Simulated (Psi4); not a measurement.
**BN2H5: energy and gradient calculation**

The run: energy and gradient calculation of BN2H5. Method and program: PBE0/aug-cc-pVDZ, RKS (Psi4 1.11).

The geometry comes from this level: PBE0-D4/def2-TZVP.

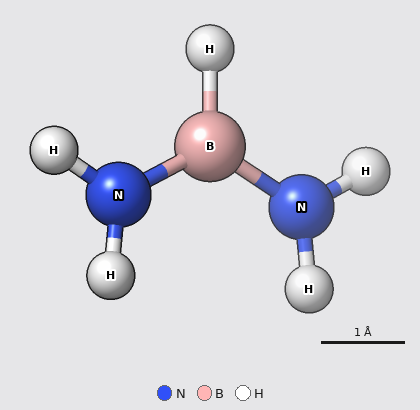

The structure (ball-and-stick view, seen at a tilt). Bond lengths as drawn: B–H 1.20 Å, B–N 1.41 Å and H–N 1.00 Å.

### Summary

| quantity | value |
| --- | --- |
| outcome | converged |
| total energy | −137.300234 hartree |
| basis functions | 114 |
| largest force | 0.187 eV/Å |
| HOMO | −6.91 eV |
| LUMO | −0.09 eV |
| dipole moment | 1.33 D |
| hardware | 1 thread of Intel Xeon @ 2.50GHz (Skylake/Cascade Lake), 16 GiB of memory available, shared host |
| wall time | 14 s |
| peak memory | 0.82 GiB |

### The input (job.py)
```python
import psi4

psi4.set_memory(1600000000)
psi4.set_num_threads(1)
psi4.core.set_output_file('output.dat', False)

mol = psi4.geometry("""
0 1
N     -0.971000     0.516500    -0.581100
B      0.194200     0.386600     0.200500
N      0.848200    -0.845200     0.401400
H     -1.426800    -0.244500    -1.053400
H     -1.423900     1.400900    -0.713700
H      0.649700     1.368600     0.718000
H      1.676700    -0.919800     0.960900
H      0.545000    -1.720300     0.011600
units angstrom
symmetry c1
""")

psi4.set_options({
    'basis': 'aug-cc-pVDZ',
    'reference': 'rks',
    'scf_type': 'df',
    'guess': 'sadno',
})

energy_value, wavefunction = psi4.gradient('pbe0', molecule=mol, return_wfn=True)
print('gradient / Eh bohr^-1')
print(energy_value.np.round(6))
print(f'energy = {wavefunction.energy():.10f} Eh')
```

Run as:
```bash
python job.py
```

### Output
```
gradient() will perform analytic gradient computation.

   => Loading Basis Set <=

    Name: AUG-CC-PVDZ
    Role: ORBITAL
    Keyword: BASIS

         ---------------------------------------------------------
                                   SCF
                              RKS Reference
                        1 Threads,   1525 MiB Core
         ---------------------------------------------------------

  ==> Geometry <==

    Molecular point group: c1
    Full point group: C1

    Geometry (in Angstrom), charge = 0, multiplicity = 1:

       Center              X                  Y                   Z               Mass
    ------------   -----------------  -----------------  -----------------  -----------------
         N           -0.980971530905     0.527000920670    -0.572333917466    14.003074004430
         B            0.184228469095     0.397100920670     0.209266082534    11.009305360000
         N            0.838228469095    -0.834699079330     0.410166082534    14.003074004430
         H           -1.436771530905    -0.233999079330    -1.044633917466     1.007825032230
         H           -1.433871530905     1.411400920670    -0.704933917466     1.007825032230
         H            0.639728469095     1.379100920670     0.726766082534     1.007825032230
         H            1.666728469095    -0.909299079330     0.969666082534     1.007825032230
         H            0.535028469095    -1.709799079330     0.020366082534     1.007825032230

  Running in c1 symmetry.

  Rotational constants: A =      1.77914  B =      0.30367  C =      0.25940 [cm^-1]
  Rotational constants: A =  53337.33851  B =   9103.90542  C =   7776.56009 [MHz]
  Nuclear repulsion =   68.852594815844668

  Charge       = 0
  Multiplicity = 1
  Electrons    = 24
  Nalpha       = 12
  Nbeta        = 12

  ==> Algorithm <==

  SCF Algorithm Type is DF.
  DIIS enabled.
  MOM disabled.
  Fractional occupation disabled.
  Guess Type is SADNO.
  Energy threshold   = 1.00e-08
  Density threshold  = 1.00e-08
  Integral threshold = 1.00e-12

  ==> Primary Basis <==

  Basis Set: AUG-CC-PVDZ
    Blend: AUG-CC-PVDZ
    Number of shells: 52
    Number of basis functions: 114
    Number of Cartesian functions: 120
    Spherical Harmonics?: true
    Max angular momentum: 2

  ==> DFT Potential <==

   => LibXC <=

    Version 7.1.2

   => Composite Functional: PBE0 <=

    PBE0 Hyb-GGA Exchange-Correlation Functional

    Deriv               =              1
    GGA                 =           TRUE
    Meta                =          FALSE

    Exchange Hybrid     =           TRUE
    MP2 Hybrid          =          FALSE

   => Exchange Functionals <=

    0.7500   Perdew, Burke & Ernzerhof

   => Exact (HF) Exchange <=

    0.2500               HF

   => Correlation Functionals <=

    1.0000   Perdew, Burke & Ernzerhof

   => LibXC Density Thresholds  <==

    XC_HYB_GGA_XC_PBEH:  1.00E-15

   => Molecular Quadrature <=

    Radial Scheme          =       TREUTLER
    Pruning Scheme         =           NONE
    Nuclear Scheme         =       TREUTLER

    Blocking Scheme        =         OCTREE
    BS radius alpha        =              1
    Pruning alpha          =              1
    Radial Points          =             75
    Spherical Points       =            302
    Total Points           =         174411
    Total Blocks           =           1336
    Max Points             =            256
    Max Functions          =            114
    Weights Tolerance      =       1.00E-15

   => Loading Basis Set <=

    Name: (AUG-CC-PVDZ AUX)
    Role: JKFIT
    Keyword: DF_BASIS_SCF

  ==> Integral Setup <==

  DFHelper Memory: AOs need 0.044 GiB; user supplied 0.567 GiB.
  SCF_SUBTYPE=INCORE selected. In-core MEM_DF algorithm will be used.
  Using in-core AOs.

  ==> MemDFJK: Density-Fitted J/K Matrices <==

    J tasked:                   Yes
    K tasked:                   Yes
    wK tasked:                   No
    Memory [MiB]:               581
    Algorithm:                 Core
    Schwarz Cutoff:           1E-12
    Mask sparsity (%):       0.0000
    Fitting Condition:        1E-10

   => Auxiliary Basis Set <=

  Basis Set: (AUG-CC-PVDZ AUX)
    Blend: AUG-CC-PVDZ-JKFIT
    Number of shells: 144
    Number of basis functions: 418
    Number of Cartesian functions: 478
    Spherical Harmonics?: true
    Max angular momentum: 3

  Cached 100.0% of DFT collocation blocks in 0.550 [GiB].

  Minimum eigenvalue in the overlap matrix is 2.1911898494E-04.
  Reciprocal condition number of the overlap matrix is 2.0924397820E-05.
    Using symmetric orthogonalization.

  ==> Pre-Iterations <==

   -------------------------------------------------------
    Irrep   Nso     Nmo     Nalpha   Nbeta   Ndocc  Nsocc
   -------------------------------------------------------
     A        114     114      12      12      12       0
   -------------------------------------------------------
    Total     114     114      12      12      12       0
   -------------------------------------------------------

  ==> Iterations <==

                           Total Energy        Delta E     RMS |[F,P]|

   @DF-RKS iter   1:  -136.26962247147901   -1.36270e+02   1.31344e-02 ADIIS/DIIS
   @DF-RKS iter   2:  -137.10930344463753   -8.39681e-01   5.45594e-03 ADIIS/DIIS
   @DF-RKS iter   3:  -137.17995511056023   -7.06517e-02   4.56393e-03 ADIIS/DIIS
   @DF-RKS iter   4:  -137.29911772223076   -1.19163e-01   4.08068e-04 ADIIS/DIIS
   @DF-RKS iter   5:  -137.30008623550660   -9.68513e-04   1.45324e-04 ADIIS/DIIS
   @DF-RKS iter   6:  -137.30023221184646   -1.45976e-04   1.57175e-05 DIIS
   @DF-RKS iter   7:  -137.30023365774696   -1.44590e-06   3.13014e-06 DIIS
   @DF-RKS iter   8:  -137.30023371409371   -5.63467e-08   6.23951e-07 DIIS
   @DF-RKS iter   9:  -137.30023371681560   -2.72189e-09   2.59602e-08 DIIS
   @DF-RKS iter  10:  -137.30023371681960   -4.00746e-12   1.43404e-08 DIIS
   @DF-RKS iter  11:  -137.30023371682086   -1.25056e-12   5.98039e-09 DIIS
  Energy and wave function converged.

  ==> Post-Iterations <==

   Electrons on quadrature grid:
      Ntotal   =   24.0000021208 ; deviation = 2.121e-06

    Orbital Energies [Eh]
    ---------------------

    Doubly Occupied:

       1A    -14.371395     2A    -14.371385     3A     -6.765172
       4A     -0.891211     5A     -0.860679     6A     -0.539386
       7A     -0.525323     8A     -0.499855     9A     -0.438197
      10A     -0.343213    11A     -0.326095    12A     -0.254121

    Virtual:

      13A     -0.003425    14A      0.013980    15A      0.022529
      16A      0.035188    17A      0.049662    18A      0.054706
      19A      0.071808    20A      0.072592    21A      0.084865
      22A      0.094680    23A      0.119561    24A      0.120806
      25A      0.127486    26A      0.143516    27A      0.149175
      28A      0.158723    29A      0.162589    30A      0.178934
      31A      0.207612    32A      0.209666    33A      0.233965
      34A      0.237539    35A      0.268224    36A      0.278116
      37A      0.278662    38A      0.316260    39A      0.338543
      40A      0.365565    41A      0.370176    42A      0.387486
      43A      0.399963    44A      0.414613    45A      0.419197
      46A      0.421243    47A      0.443233    48A      0.452767
      49A      0.460616    50A      0.467687    51A      0.500123
      52A      0.508959    53A      0.521315    54A      0.528602
      55A      0.535856    56A      0.572592    57A      0.574476
      58A      0.600388    59A      0.657987    60A      0.660750
      61A      0.664235    62A      0.681946    63A      0.718052
      64A      0.742672    65A      0.768634    66A      0.791110
      67A      0.826571    68A      0.840036    69A      0.858620
      70A      1.004599    71A      1.054126    72A      1.080358
      73A      1.087337    74A      1.143450    75A      1.155849
      76A      1.166503    77A      1.215336    78A      1.256278
      79A      1.276338    80A      1.305629    81A      1.404173
      82A      1.461185    83A      1.643832    84A      1.743686
      85A      1.751251    86A      1.776588    87A      1.826457
      88A      1.869044    89A      1.879894    90A      1.905724
      91A      1.960930    92A      2.006478    93A      2.031634
      94A      2.067509    95A      2.085885    96A      2.127797
      97A      2.151509    98A      2.221544    99A      2.231748
     100A      2.331138   101A      2.385003   102A      2.407957
     103A      2.466802   104A      2.482132   105A      2.489544
     106A      2.527651   107A      2.596136   108A      2.695306
     109A      2.823468   110A      3.049392   111A      3.061146
     112A      3.208353   113A      3.247656   114A      3.482484

    Final Occupation by Irrep:
              A
    DOCC [    12 ]
    NA   [    12 ]
    NB   [    12 ]

  @DF-RKS Final Energy:  -137.30023371682086

   => Energetics <=

    Nuclear Repulsion Energy =             68.8525948158446681
    One-Electron Energy =                -321.2812708502830219
    Two-Electron Energy =                 130.0465059969897084
    DFT Exchange-Correlation Energy =     -14.9180636793721995
    Empirical Dispersion Energy =           0.0000000000000000
    VV10 Nonlocal Energy =                  0.0000000000000000
    Total Energy =                       -137.3002337168208555

Computation Completed

Properties will be evaluated at   0.000000,   0.000000,   0.000000 [a0]

Properties computed using the SCF density matrix

 Multipole Moments:

 ------------------------------------------------------------------------------------
     Multipole            Electronic (a.u.)      Nuclear  (a.u.)        Total (a.u.)
 ------------------------------------------------------------------------------------

 L = 1.  Multiply by 2.5417464519 to convert [e a0] to [Debye]
 Dipole X            :          0.0041510           -0.2026103           -0.1984593
 Dipole Y            :          0.0086909           -0.4364850           -0.4277940
 Dipole Z            :          0.0045299           -0.2298172           -0.2252873
 Magnitude           :                                                    0.5226358

 ------------------------------------------------------------------------------------

	total time  =         10 seconds =       0.17 minutes

         ------------------------------------------------------------
                                   SCF GRAD
         ------------------------------------------------------------

  ==> Geometry <==

    Molecular point group: c1
    Full point group: C1

    Geometry (in Angstrom), charge = 0, multiplicity = 1:

       Center              X                  Y                   Z               Mass
    ------------   -----------------  -----------------  -----------------  -----------------
         N           -0.980971530905     0.527000920670    -0.572333917466    14.003074004430
         B            0.184228469095     0.397100920670     0.209266082534    11.009305360000
         N            0.838228469095    -0.834699079330     0.410166082534    14.003074004430
         H           -1.436771530905    -0.233999079330    -1.044633917466     1.007825032230
         H           -1.433871530905     1.411400920670    -0.704933917466     1.007825032230
         H            0.639728469095     1.379100920670     0.726766082534     1.007825032230
         H            1.666728469095    -0.909299079330     0.969666082534     1.007825032230
         H            0.535028469095    -1.709799079330     0.020366082534     1.007825032230

  Nuclear repulsion =   68.852594815844668

  ==> Basis Set <==

  Basis Set: AUG-CC-PVDZ
    Blend: AUG-CC-PVDZ
    Number of shells: 52
    Number of basis functions: 114
    Number of Cartesian functions: 120
    Spherical Harmonics?: true
    Max angular momentum: 2

  ==> DFJKGrad: Density-Fitted SCF Gradients <==

    Gradient:                    1
    J tasked:                  Yes
    K tasked:                  Yes
    wK tasked:                  No
    Integrals threads:           1
    Memory [MiB]:             1144
    Schwarz Cutoff:          1E-12
    Fitting Condition:       1E-10

   => Auxiliary Basis Set <=

  Basis Set: (AUG-CC-PVDZ AUX)
    Blend: AUG-CC-PVDZ-JKFIT
    Number of shells: 144
    Number of basis functions: 418
    Number of Cartesian functions: 478
    Spherical Harmonics?: true
    Max angular momentum: 3

  ==> DFT Potential <==

   => LibXC <=

    Version 7.1.2

   => Composite Functional: PBE0 <=

    PBE0 Hyb-GGA Exchange-Correlation Functional

    Deriv               =              1
    GGA                 =           TRUE
    Meta                =          FALSE

    Exchange Hybrid     =           TRUE
    MP2 Hybrid          =          FALSE

   => Exchange Functionals <=

    0.7500   Perdew, Burke & Ernzerhof

   => Exact (HF) Exchange <=

    0.2500               HF

   => Correlation Functionals <=

    1.0000   Perdew, Burke & Ernzerhof

   => LibXC Density Thresholds  <==

    XC_HYB_GGA_XC_PBEH:  1.00E-15

   => Molecular Quadrature <=

    Radial Scheme          =       TREUTLER
    Pruning Scheme         =           NONE
    Nuclear Scheme         =       TREUTLER

    Blocking Scheme        =         OCTREE
    BS radius alpha        =              1
    Pruning alpha          =              1
    Radial Points          =             75
    Spherical Points       =            302
    Total Points           =         174411
    Total Blocks           =           1336
    Max Points             =            256
    Max Functions          =            114
    Weights Tolerance      =       1.00E-15

  -Total Gradient:
     Atom            X                  Y                   Z
    ------   -----------------  -----------------  -----------------
       1        0.000207653063     0.000112232921     0.000167569556
       2       -0.000367242621    -0.000834658161    -0.000430502468
       3       -0.000129072680     0.000184733882    -0.000051552225
       4        0.001513399429     0.002737970233     0.001611670761
       5        0.001370193627    -0.002963321593     0.000343390692
       6       -0.001116528658    -0.002399492638    -0.001265444525
       7       -0.002645600519     0.000089618835    -0.001815856329
       8        0.001186998175     0.003115540846     0.001463205023

	total time  =          2 seconds =       0.03 minutes
```

### Standard output
```
gradient / Eh bohr^-1
[[ 2.080e-04  1.120e-04  1.680e-04]
 [-3.670e-04 -8.350e-04 -4.310e-04]
 [-1.290e-04  1.850e-04 -5.200e-05]
 [ 1.513e-03  2.738e-03  1.612e-03]
 [ 1.370e-03 -2.963e-03  3.430e-04]
 [-1.117e-03 -2.399e-03 -1.265e-03]
 [-2.646e-03  9.000e-05 -1.816e-03]
 [ 1.187e-03  3.116e-03  1.463e-03]]
energy = -137.3002337168 Eh
```

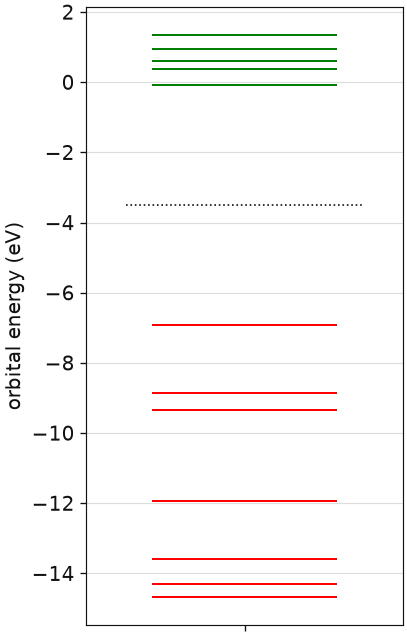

Orbital energies near the frontier; the dotted line parts filled from empty levels, and levels within 0.02 eV of each other stand side by side. Highest filled −6.92 eV, lowest empty −0.09 eV, 6.83 eV apart.
